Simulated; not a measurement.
# BeH2 (model cell, started as rutile): phonon inputs changed

Which inputs matter for the phonons of BeH2 (model cell, started as rutile), and which break the run?

Method: DFT PBEsol, scalar-relativistic, plane waves, PAW.

The structure was built from a prototype and need not be the compound's stable phase.

## 1. Set-up

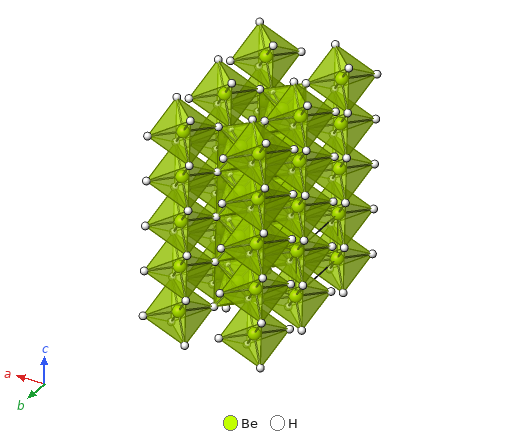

The cell as given, from a free direction (beryllium green, hydrogen white). 1×2×4 cells are drawn. Some periodic images of atoms are drawn too.

## 2. Modes at Γ

The cell comes from relaxations at this level that are not shown. The zone centre comes first: it holds the modes that light can see, as far as symmetry allows. The response to a homogeneous field gives the Born charges and the dielectric tensor, and its change with displacement the Raman tensors.

input.yaml

```yaml
crystal:
  lattice:
    - [3.8085336284, 0.0, 0.0]
    - [0.0, 3.8085336284, 0.0]
    - [0.0, 0.0, 2.3022577686]
  atoms:
    - { symbol: Be, position: [0.0, 0.0, 0.0] }
    - { symbol: Be, position: [0.5, 0.5, 0.5] }
    - { symbol: H, position: [0.3028526151, 0.3028526151, 0.0] }
    - { symbol: H, position: [0.6971473849, 0.6971473849, 0.0] }
    - { symbol: H, position: [0.8028526151, 0.1971473849, 0.5] }
    - { symbol: H, position: [0.1971473849, 0.8028526151, 0.5] }
kpoints:
  mp_grid: { grid: [6, 6, 8] }
hamiltonian:
  xc: pbesol
scf:
  occupations: { method: fixed }
output:
  eigenvalues: true
phonons:
  method: dfpt
  dielectric: true
  rigid_motions: translations
  raman: true
```

Command:

```sh
$ dft run input.yaml --threads 8 --pin off --max-ram 14336MiB --backend cpu --events-out ev --progress --plain --runs-dir out
```

Numbers of over 12 decimals in the logs are rounded to 6 here.

Output:

```text
Engine: dft, aarch64-unknown-linux-gnu
Pseudopotentials: kind: paw
Pseudopotential: Be, paw, valence charge 2, recommended cutoff 420 eV (normal), Be.paw
Pseudopotential: H, paw, valence charge 1, recommended cutoff 420 eV (normal), H.paw
Functional definition: PBEsol
  exchange = pbesol_x
  correlation = pbesol_c
Crystal: 6 atoms, lattice volume = 33.394 Å³
Basis set: ecut = 420 eV, 655 PW (Γ), exchange–correlation on 60×60×32 points (8 copies of the dense FFT grid, shifted against one another)
Bands: 10, of which v1, the nominal top of the filled ones, is band 4 counted from 1 (3 counted from 0)
Symmetry: 16 space group operations
k-points: 148 of 288 (irreducible under 1 space group operation, time reversal used)
Non-local potential: Be, projectors of the file, l = 0: 2, l = 1: 2, l = 2: 1
Non-local potential: H, projectors of the file, l = 0: 2, l = 1: 1
PAW form: soft (Blöchl's): semilocal exchange-correlation on the pseudo side does not see the compensation charge
PAW frozen core: Be, regenerated for the run's functional, and the local potential with it (the file was generated under x = pbe(κ = 0.804, μ = 0.219515), c = pbe(β = 0.066725))
PAW one-centre angular grid: Be, 110 points (default); XC on 64 Gauss nodes
PAW one-centre angular grid: H, 110 points (default); XC on 64 Gauss nodes
Initial density: superposition of atomic densities (neutral atoms: chi_scale 0, normalization atom), corrected by the library's trained network
Initial wavefunctions: pseudopotential atomic-orbital guess
Functional: x = pbesol(κ = 0.804, μ = 0.123457), c = pbesol(β = 0.046)
SCF iter   1: F=—  HF=-242.888047 eV  |F-HF|=—  |Δ(HF+E_count)|=         —  Δρ=5.55e-3  dr2=6.28e-3  ethr=1.77e-3  ⟨swp⟩=5.0  Hψ=9204  notcnv=0  defer=463
preconditioner: auto → none  [insulator: Δε(μ)=3.314 eV  Ē_g=12.777 eV  n_scr=4 (ndim 8)  ℏωp=18.2 eV  f_vac=0.000  ε∞_Penn≈3.0]
SCF iter   2: F=—  HF=-242.887060 eV  |F-HF|=—  |Δ(HF+E_count)|=   9.87e-4  Δρ=2.25e-3  dr2=1.06e-3  ethr=7.85e-5  ⟨swp⟩=1.3  Hψ=2733  notcnv=0  defer=470
SCF iter   3: F=—  HF=-242.886967 eV  |F-HF|=—  |Δ(HF+E_count)|=   9.31e-5  Δρ=1.31e-4  dr2=3.68e-6  ethr=1.33e-5  ⟨swp⟩=2.8  Hψ=1990  notcnv=0  defer=499
SCF iter   4: F=—  HF=-242.886970 eV  |F-HF|=—  |Δ(HF+E_count)|=   2.91e-6  Δρ=9.31e-6  dr2=2.40e-8  ethr=4.59e-8  ⟨swp⟩=2.0  Hψ=1825  notcnv=0  defer=249
SCF iter   5: F=—  HF=-242.886970 eV  |F-HF|=—  |Δ(HF+E_count)|=   1.26e-7  Δρ=1.40e-6  dr2=5.33e-10  ethr=3.00e-10  ⟨swp⟩=2.5  Hψ=1810  notcnv=0  defer=247
SCF iter   6: F=-242.886970 eV  HF=-242.886970 eV  |F-HF|=6.05e-12  |Δ(HF+E_count)|=  4.28e-11  Δρ=1.65e-7  dr2=3.92e-12  ethr=1.25e-12  ⟨swp⟩=9.4  Hψ=7172  notcnv=0
SCF 1 converged in 6 iterations: F = -242.886970 eV  dr2 = 3.92e-12
  greatest PAW one-centre occupation: 0.362 electrons in one spin orbital (limit 2), on the H atom at site 5 (counted from 0), in its partial waves of l = 0
DFPT response loops at Γ: preconditioner auto → none (the input reference at scf.mixing.eps_inf says where Resta's filter doesn't serve); β = 0.50; Broyden in place of MSR1
── the response to a field inside a basis, on 10×10×16 k-points: an SCF that follows is theirs, and a resumed run solves both again ──
Bands: 5, of which v1, the nominal top of the filled ones, is band 4 counted from 1 (3 counted from 0)
k-points: 120
Initial density: handed on by an earlier stage of this run
Initial wavefunctions: pseudopotential atomic-orbital guess (no wavefunctions were taken with the density)
Eigensolver: Dense (120 Hₖ)
SCF iter   1: F=—  HF=-242.888534 eV  |F-HF|=—  |Δ(HF+E_count)|=         —  Δρ=3.82e-4  dr2=7.29e-6  ethr=1.00e-1
preconditioner: auto → none  [insulator: Δε(μ)=3.502 eV  Ē_g=9.132 eV  n_scr=4 (ndim 8)  ℏωp=18.2 eV  f_vac=0.000  ε∞_Penn≈5.0]
SCF iter   2: F=—  HF=-242.888542 eV  |F-HF|=—  |Δ(HF+E_count)|=   7.30e-6  Δρ=1.92e-4  dr2=1.80e-6  ethr=9.12e-8
SCF iter   3: F=—  HF=-242.888544 eV  |F-HF|=—  |Δ(HF+E_count)|=   2.79e-6  Δρ=5.87e-6  dr2=3.17e-9  ethr=2.25e-8
SCF iter   4: F=-242.888544 eV  HF=-242.888544 eV  |F-HF|=4.23e-12  |Δ(HF+E_count)|=   3.21e-9  Δρ=2.10e-7  dr2=7.50e-12  ethr=3.96e-11
SCF 1 converged in 4 iterations: F = -242.888544 eV  dr2 = 7.50e-12
  greatest PAW one-centre occupation: 0.361 electrons in one spin orbital (limit 2), on the H atom at site 4 (counted from 0), in its partial waves of l = 0
DFPT response loops at Γ: mixed as the last ones told, above
DFPT response loops at Γ: mixed as the last ones told, above
WARN: field response: ε∞ stands inside a basis, on 10×10×16 points; the force constants stand on the 6×6×8 k-mesh, whose period is 11.04 times the interband length at k = (-0.5000, -0.5000, -0.5000), direct gap 4.865 eV, under 14: take them and everything formed from them as unconverged, and compare with a denser kpoints.mp_grid
SCF converged after 6 iterations
Free energy (F): -242.886970 eV
Harris-Foulkes:  -242.886970 eV  (|F-HF|=6.05e-12)
Internal energy: -242.886970 eV  (E = F + TS)
E sigma→0 (E₀):  -242.886970 eV
Fermi energy:    2.721694 eV
--- Per-component energies (eV) ---
  E_band       = -12.830394
  E_kinetic    = 95.760252
  E_local      = -49.585753  (includes V_loc(G=0)·N_el)
  E_nonlocal   = 14.387626
  E_hartree    = 9.846399
  E_xc         = -74.787548
  E_vxc        = -88.058260  (∫ρ·V_xc dr)
  E_paw        = -116.186800  (= ΣΔE_a)
  E_vpaw       = -5.022046  (= ΣTr[D̂ρ^β])
  E_aug_tail   = -0.005011  (compensation charges beyond the density's cutoff)
  E_ewald      = -122.335198
  E_core_change = 0.019063  (= ΣΔE_core)
  E_smearing   = -0.000000  (= −TS)
  E_closure    = -0.000000  (closes the sum)
  Σ components = -242.886970   (vs F -242.886970, Δ=0.00e0)
--- Band table (eV; the first three rows and the last of 148) ---
  k-point 0: bands = ["-7.8757", "-1.5746", "-1.5746", "1.5716", "7.4285", "8.5993", "9.7239", "9.7239", "15.6794", "17.1096"]
  k-point 1: bands = ["-7.5295", "-1.1849", "-1.1849", "1.4951", "7.8710", "8.7541", "10.1111", "10.1111", "13.4812", "15.1842"]
  k-point 2: bands = ["-6.5056", "-0.0539", "-0.0539", "0.9841", "8.4960", "9.1986", "11.1489", "11.1489", "11.8704", "12.5060"]
  k-point 147: bands = ["-1.2880", "-1.2880", "1.2406", "1.2406", "6.1059", "6.1059", "6.3030", "6.3030", "16.6612", "16.6612"]
--- Phonons (Γ-DFPT): 4 representative perturbations + reference, on 148 of 288 k-points (Σ response iterations 14) ---
  k mesh reduced under 1 symmetry operation, with k and −k counted as one. Each operation leaves every solved perturbation unchanged. A smaller set is not considered because the run solves the response to a homogeneous field
  ASR residual: 6.344e-5 → 0.000e0 eV/Å²; symmetrization residual: 8.894e-8 eV/Å²
  ASR residual per site (eV/Å²): 1.97e-5 1.97e-5 6.34e-5 6.34e-5 6.34e-5 6.34e-5
  Γ frequencies (cm⁻¹): 0.00 0.00 0.00 244.90 396.04 396.04 427.13 685.59 685.59 911.89 970.94 1180.44 1180.44 1248.95 1276.18 1276.18 1573.01 1743.07
  ε∞ (high-frequency dielectric tensor):
        6.486270     0.000000     0.000000
        0.000000     6.486270     0.000000
        0.000000     0.000000     6.376728
  ε⁰ (static dielectric tensor: ions relaxed, cell fixed):
       27.932065    -0.000000    -0.000000
       -0.000000    27.932065    -0.000000
       -0.000000    -0.000000    14.344552
  ε⁰ − ε∞ (ionic part):
       21.445794    -0.000000    -0.000000
       -0.000000    21.445794    -0.000000
       -0.000000    -0.000000     7.967823
  softest optical mode at Γ: 244.90 cm⁻¹; the repairs (sum rule, projections) moved no ω² at Γ by more than (4.55 cm⁻¹)²
  Born effective charges Z* (e; rows j = field, columns β = displacement):
    site 0:
         1.95750    0.56356    0.00000
         0.56356    1.95750    0.00000
         0.00000    0.00000    2.04918
    site 1:
         1.95750   -0.56356    0.00000
        -0.56356    1.95750    0.00000
         0.00000    0.00000    2.04918
    site 2:
        -0.97875   -0.48348    0.00000
        -0.48348   -0.97875    0.00000
         0.00000    0.00000   -1.02459
    site 3:
        -0.97875   -0.48348    0.00000
        -0.48348   -0.97875    0.00000
         0.00000    0.00000   -1.02459
    site 4:
        -0.97875    0.48348    0.00000
         0.48348   -0.97875    0.00000
         0.00000    0.00000   -1.02459
    site 5:
        -0.97875    0.48348    0.00000
         0.48348   -0.97875    0.00000
         0.00000    0.00000   -1.02459
  Z* charge neutrality: 2.366e-3 e pre-enforcement
  solved inside a basis spanned on kpoints, on 10×10×16 k-points transformed towards the longest dipole: ε∞ is read to err by 2.3e-2, Z* by 8.5e-3 e (field_mesh: kpoints solves on kpoints); Z* is corrected for what the basis lacks
  Raman tensors (in the event stream and the table raman_tensors.tsv): an entry may err by 6.4e-2 Å², one of the second-order susceptibility by 5.4e-19 pm/V (basis, points and sum rule); their sum over the sites missed zero by 6.661e-16 Å² ahead of its enforcement
  optical modes at Γ without the LO–TO term, one row a degenerate level:
      ω (cm⁻¹)  modes    IR ((D/Å)²/amu)  static Raman (Å⁴/amu)  depolarisation
        244.90      1             0.0000                 0.0000               —
        396.04      2            75.5370                 0.0000               —
        427.13      1             0.0000                40.2947           0.750
        685.59      2            50.3924                 0.0000               —
        911.89      1             0.0000                 0.0000               —
        970.94      1           117.6080                 0.0000               —
       1180.44      2             0.0000               212.0376           0.750
       1248.95      1             0.0000                 0.0000               —
       1276.18      2           134.7626                 0.0000               —
       1573.01      1             0.0000               600.6428           0.106
       1743.07      1             0.0000                71.6444           0.750
  optical modes at Γ + LO–TO along q̂ = [1.0000, 0.0000, 0.0000]:
      ω (cm⁻¹)  modes    IR ((D/Å)²/amu)  static Raman (Å⁴/amu)  depolarisation
        244.90      1             0.0000                 0.0000               —
        396.04      1            37.7685                 0.0000               —
        427.13      1             0.0000                40.2947           0.750
        535.95      1             3.4233                 0.0000               —
        685.59      1            25.1962                 0.0000               —
        841.12      1            15.8458                 0.0000               —
        911.89      1             0.0000                 0.0000               —
        970.94      1           117.6080                 0.0000               —
       1180.44      2             0.0000               212.0376           0.750
       1248.95      1             0.0000                 0.0000               —
       1276.18      1            67.3813                 0.0000               —
       1573.01      1             0.0000               600.6428           0.106
       1595.08      1           111.0769                 0.0000               —
       1743.07      1             0.0000                71.6444           0.750
  optical modes at Γ + LO–TO along q̂ = [0.0000, 1.0000, 0.0000]:
      ω (cm⁻¹)  modes    IR ((D/Å)²/amu)  static Raman (Å⁴/amu)  depolarisation
        244.90      1             0.0000                 0.0000               —
        396.04      1            37.7685                 0.0000               —
        427.13      1             0.0000                40.2947           0.750
        535.95      1             3.4233                 0.0000               —
        685.59      1            25.1962                 0.0000               —
        841.12      1            15.8458                 0.0000               —
        911.89      1             0.0000                 0.0000               —
        970.94      1           117.6080                 0.0000               —
       1180.44      2             0.0000               212.0376           0.750
       1248.95      1             0.0000                 0.0000               —
       1276.18      1            67.3813                 0.0000               —
       1573.01      1             0.0000               600.6428           0.106
       1595.08      1           111.0769                 0.0000               —
       1743.07      1             0.0000                71.6444           0.750
  optical modes at Γ + LO–TO along q̂ = [0.0000, 0.0000, 1.0000]:
      ω (cm⁻¹)  modes    IR ((D/Å)²/amu)  static Raman (Å⁴/amu)  depolarisation
        244.90      1             0.0000                 0.0000               —
        396.04      2            75.5370                 0.0000               —
        427.13      1             0.0000                40.2947           0.750
        685.59      2            50.3924                 0.0000               —
        911.89      1             0.0000                 0.0000               —
       1180.44      2             0.0000               212.0376           0.750
       1248.95      1             0.0000                 0.0000               —
       1276.18      2           134.7626                 0.0000               —
       1456.26      1           117.6080                 0.0000               —
       1573.01      1             0.0000               600.6428           0.106
       1743.07      1             0.0000                71.6444           0.750
```

The job ended after 20 s (8 threads of Arm Neoverse V1, shared host; peak memory 0.76 GiB).

In the SCF lines HF is the Harris–Foulkes energy and dr2 the Hartree energy of the density residual, in eV; the loop may stop once dr2 is under the threshold and the program's other checks hold. Hψ counts applications of the Hamiltonian.

A gap read on the k-mesh alone can miss the band edges.

This step gave:

| Item | Value |
| --- | --- |
| gap on the k-mesh | 3.342 eV |
| volume per atom | 5.566 Å³ |
| sum-rule residual before enforcement | 6.34e-5 eV/Å² |
| miss of the charge sum rule | 0.002366 e |
| estimated error of the dielectric tensor | 0.02253 |
| estimated error of the Born charges | 0.008458 e |
| point group | 4/mmm |
| highest optical mode at the zone centre (no LO-TO term) | 1743 cm⁻¹ |
| lowest optical zone-centre mode | 244.9 cm⁻¹ |
| mean high-frequency dielectric constant | 6.450 |
| largest Born charge (third of the trace) | 1.988 e |
| mean static dielectric constant | 23.40 |
| top of the zone-centre spectrum with the field | 1743 cm⁻¹ |

Without the LO-TO term. Patterns of degenerate modes are one choice out of their space. Modes at Γ, with each element's share of the kinetic energy:

```
mode  frequency (cm⁻¹)  symmetry  Be %  H %
   1               0.0  acoustic    82   18
   2               0.0  acoustic    82   18
   3               0.0  acoustic    82   18
   4             244.9       B1u    98    2
   5             396.0        Eu    79   21
   6             396.0        Eu    79   21
   7             427.1       B1g     0  100
   8             685.6        Eu    31   69
   9             685.6        Eu    31   69
  10             911.9       A2g     0  100
  11             970.9       A2u    18   82
  12            1180.4        Eg     0  100
  13            1180.4        Eg     0  100
  14            1249.0       B1u     2   98
  15            1276.2        Eu     8   92
  16            1276.2        Eu     8   92
  17            1573.0       A1g     0  100
  18            1743.1       B2g     0  100
```

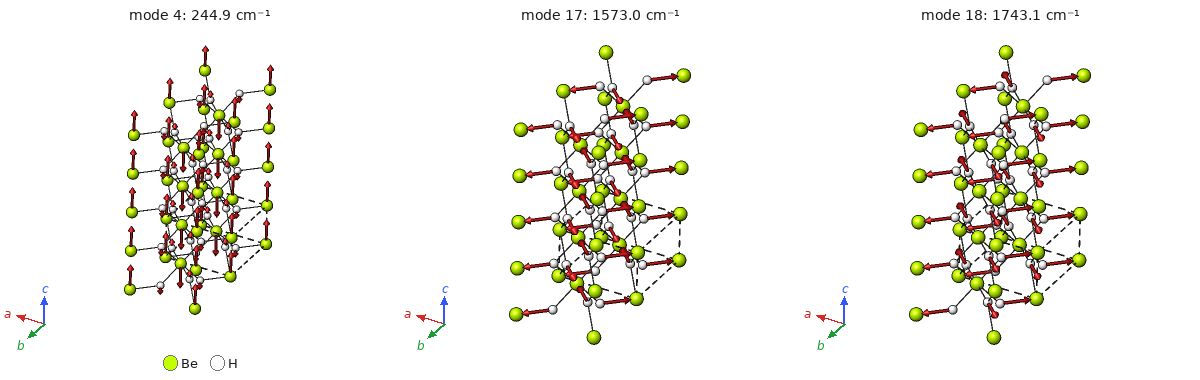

Displacement patterns of modes 4, 17 and 18 at Γ; arrows are exaggerated. 1×2×4 cells are drawn. Some periodic images of atoms are drawn too.

Before it was imposed, the acoustic sum rule was missed by 6.3e-5 eV/Å² and the charge sum rule by 0.0024 e. Small misses are needed for a sound result but don't prove that mesh and cutoff are converged. The lowest optical mode is real, 245 cm⁻¹.

The log warns of the k mesh: “the force constants stand on the 6×6×8 k-mesh, whose period is 11.04 times the interband length at k = (-0.5000, -0.5000, -0.5000), direct gap 4.865 eV, under 14: take them and everything formed from them as unconverged”.

[end of part 1 of 2]

[Logs are printed without paths, hosts, clocks, repeated set-up lines and the standing remarks that a program may print on its own settings, such as how far it seeks lower states.]

[Hosts, paths, dates, database ids (printed as entryN), source tags and the programs' standing remarks are cut or masked in the printed files.]
